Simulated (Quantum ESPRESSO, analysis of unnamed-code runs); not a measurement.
# BN (F-43m):Be_B (0), modes by finite differences (Quantum ESPRESSO), part 2 of 2

Aim: the highest vibrational modes at Be_B in BN (F-43m), charge 0, from forces under small displacements. Model: a cell of 128 host atoms with 1 B taken out and 1 Be put in.

Quantum ESPRESSO 7.5; Quantum ESPRESSO plane-wave DFT, PBE, GBRV 1.5 PBE potentials; relaxation and finite-displacement force constants of a defect supercell.

So far: The structure; Relaxation.

**2. Relaxation (continued)**

Level of this step: Quantum ESPRESSO plane-wave DFT, PBE, GBRV 1.5 PBE potentials; relaxation of all atoms of a defect supercell at fixed charge in a uniform background (Quantum ESPRESSO).

Step by step:

```
step  energy less that of the first step (eV)
   0                                   0.0000
   1                                  -1.5319
   2                                  -1.6804
   3                                  -1.7148
   4                                  -1.7271
   5                                  -1.7322
   6                                  -1.7348
   7                                  -1.7363
   8                                  -1.7368
   9                                  -1.7370
```

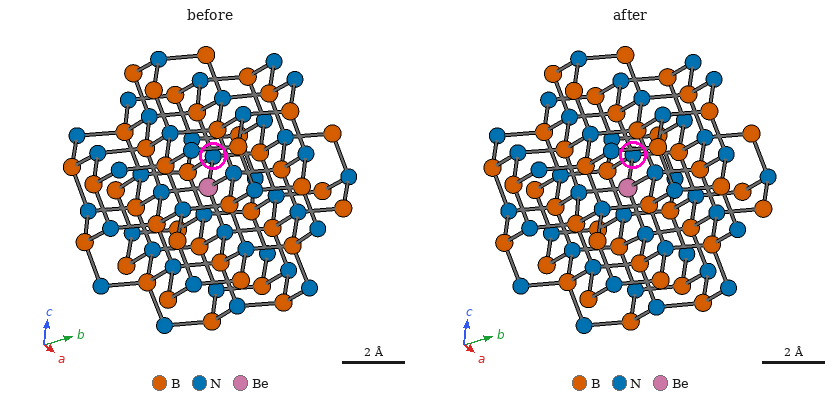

Before and after: the atoms that start within 5 Å of the centre. N54, which moves most, is ringed if it is among them.

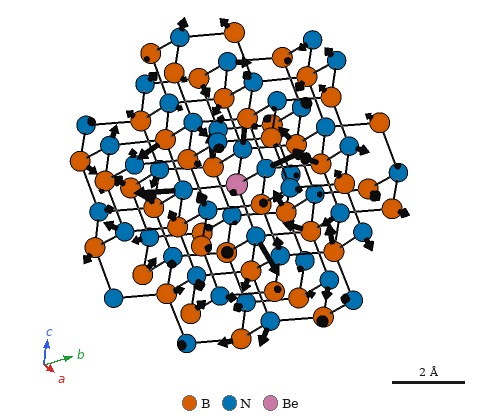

Displacements in the relaxation near the centre, exaggerated; the longest in the cell stands for 0.09 Å.

The atoms that moved most (Å):

```
atom      dx      dy      dz  length
 N54   0.054  -0.042  -0.053   0.087
 N86   0.059   0.028   0.053   0.084
 N78  -0.046   0.039  -0.052   0.080
 N84  -0.032  -0.011   0.066   0.074
 B93  -0.005   0.058  -0.008   0.059
 B79  -0.046   0.018  -0.013   0.051
 B53   0.039   0.014  -0.028   0.049
  B7   0.027   0.018   0.026   0.041
```

From the first step to the last the energy fell by 1.737 eV, and the largest move was 0.09 Å (N54).

**3. Displaced atoms**

Forces at +u and −u give one row of force constants by a central difference; the threshold is tighter, since small differences of forces are read.

5 atoms, the light atom and those nearest to it (N54, N78, N84, Be85 and N86) are moved by ±0.015 Å along x, y and z, one at a time: 30 runs. The first:

File pw.in:

```
&CONTROL
  calculation = 'scf'
  prefix = 'pwscf'
  outdir = './tmp'
  pseudo_dir = './pseudo'
  tprnfor = .true.
  disk_io = 'low'
/
&SYSTEM
  ibrav = 0
  nat = 128
  ntyp = 3
  ecutwfc = 45
  ecutrho = 360
  nbnd = 265
  occupations = 'smearing'
  smearing = 'fd'
  degauss = 0.00073499
  nspin = 2
  starting_magnetization(1) = 0.1667
  starting_magnetization(2) = 0.1
  starting_magnetization(3) = 0.125
  tot_magnetization = 1
  nosym = .true.
/
&ELECTRONS
  conv_thr = 3d-09
  electron_maxstep = 100
  mixing_beta = 0.3
  startingpot = 'file'
  startingwfc = 'file'
/
ATOMIC_SPECIES
B     10.8100 b_pbe_v1.4.uspp.F.UPF
N     14.0070 n_pbe_v1.2.uspp.F.UPF
Be     9.0122 be_pbe_v1.4.uspp.F.UPF
CELL_PARAMETERS angstrom
   0.0000000000    7.2487577821    7.2487577821
   7.2487577821    0.0000000000    7.2487577821
   7.2487577821    7.2487577821    0.0000000000
ATOMIC_POSITIONS angstrom
B     -0.0016385687   -0.0003622383   -0.0020339656
N      0.9024166681    0.9039472460    0.9056197168
[... 51 atom lines left out ...]
N      8.2142067623    6.2847024484    6.2951058925
[... 23 atom lines left out ...]
N      6.2846673707    8.1992518226    6.2956682229
[... 5 atom lines left out ...]
N      6.2811965996    6.2825887112    8.2128533683
Be     7.2581464813    7.2581169502    7.2372269496
N      8.1998706668    8.1997989251    8.2105556456
[... 4 atom lines left out ...]
B      7.2376899199    5.4405921807    9.0551326088
[... 36 atom lines left out ...]
N     11.7754818295   11.7760164061   11.7798067594
K_POINTS gamma
```

Command:

```sh
$ OMP_NUM_THREADS=1 mpirun -n 4 pw.x -in pw.in > pw.out
```

Output:

```text
[shortened: banners, details of potentials and solvers, and blank lines are left out]
[banner, memory and clock lines left out]
     gamma-point specific algorithms are used
     one sub-group per band group will be used
     bravais-lattice index     =            0
     lattice parameter (alat)  =      19.3721  a.u.
     unit-cell volume          =    5140.6420 (a.u.)^3
     number of atoms/cell      =          128
     number of atomic types    =            3
     number of electrons       =       513.00 (up: 257.00, down: 256.00)
     number of Kohn-Sham states=          265
     kinetic-energy cutoff     =      45.0000  Ry
     charge density cutoff     =     360.0000  Ry
     scf convergence threshold =      3.0E-09
     mixing beta               =       0.3000
     number of iterations used =            8  plain     mixing
     Exchange-correlation=  SLA  PW   PBX  PBC
                           (   1   4   3   4   0   0   0)
     crystal axes: (cart. coord. in units of alat)
[...]
total energy              =   -1730.80986789 Ry
     estimated scf accuracy    <       0.01658833 Ry
     total magnetization       =     1.00 Bohr mag/cell
[...]
iteration # 10     ecut=    45.00 Ry     beta= 0.30
[...]
k = 0.0000 0.0000 0.0000 ( 13115 PWs)   bands (ev):
   -85.1831  -9.1079  -7.7077  -7.6832  -7.6812  -7.6811  -7.6389  -7.6373
[...]
k = 0.0000 0.0000 0.0000 ( 13115 PWs)   bands (ev):
   -85.1794  -9.0938  -7.6920  -7.6665  -7.6655  -7.6654  -7.6242  -7.6240
[...]
the spin up/dw Fermi energies are    11.5143   11.1616 ev
!    total energy              =   -1730.81035794 Ry
     estimated scf accuracy    <          7.5E-10 Ry
[...]
total magnetization       =     1.00 Bohr mag/cell
     absolute magnetization    =     1.13 Bohr mag/cell
     convergence has been achieved in  10 iterations
     Forces acting on atoms (cartesian axes, Ry/au):
     atom    1 type  1   force =    -0.00006426   -0.00009430    0.00006088
[...]
Total force =     0.023321     Total SCF correction =     0.000041
```

Force on Be85 when it is itself moved (eV/Å):

```
move       Fx       Fy       Fz
  −x   0.3089  -0.0151   0.0126
  +x  -0.3076   0.0173  -0.0198
  −y  -0.0165   0.3104   0.0125
  +y   0.0159  -0.3063  -0.0196
  −z   0.0159   0.0172   0.3039
  +z  -0.0165  -0.0149  -0.3128
```

**4. The modes**

The force constants among the moved atoms are symmetrised, corrected on the diagonal by the sum over all atoms, weighted by the masses and diagonalised.

Frequencies (cm⁻¹): 610, 616, 616, 818, 818, 818, 837, 852, 852, 863, 878, 888, 888, 922, 922.

The highest, neighbours within 1.3 cm⁻¹ together:

```
mode (cm⁻¹)  modes  mostly on  share
        922      2       Be85   0.53
        888      2  3 N atoms   0.98
        878      1  3 N atoms   0.93
        863      1  3 N atoms   0.77
        852      2        N84   0.87
        837      1  3 N atoms   1.00
        818      3  4 N atoms   0.92
```

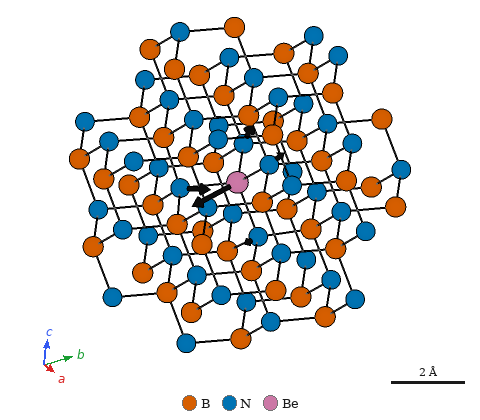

Displacements in the mode at 922 cm⁻¹; arrows are exaggerated.

**5. What came out**

```yaml
atoms_displaced: 5
highest_modes: 922 (2 modes), 888 (2 modes), 878, 863 cm⁻¹
highest_mode_lies_on: Be85, share 0.53
```

In words: The highest mode lies at 922 cm⁻¹, with a share of 0.53 on Be85. In the relaxed cell the nearest neighbours of Be85 are N78 at 1.65 Å, N54 at 1.65 Å and N86 at 1.65 Å. The host's spectrum isn't part of this session; modes inside it are discrete here only because the other atoms are held. Limits: harmonic modes at zero temperature, one cell at the zone centre, and PBE's own bond lengths, which move frequencies by a few per cent; hydrogen in a bridge or a short hydrogen bond is strongly anharmonic, and modes on the outer displaced atoms depend on the cut.

[Logs are printed without paths, hosts, clocks, repeated set-up lines and the standing remarks that a program may print on its own settings, such as how far it seeks lower states.]

[Hosts, paths, dates, database ids (printed as entryN), source tags and the programs' standing remarks are cut or masked in the printed files.]
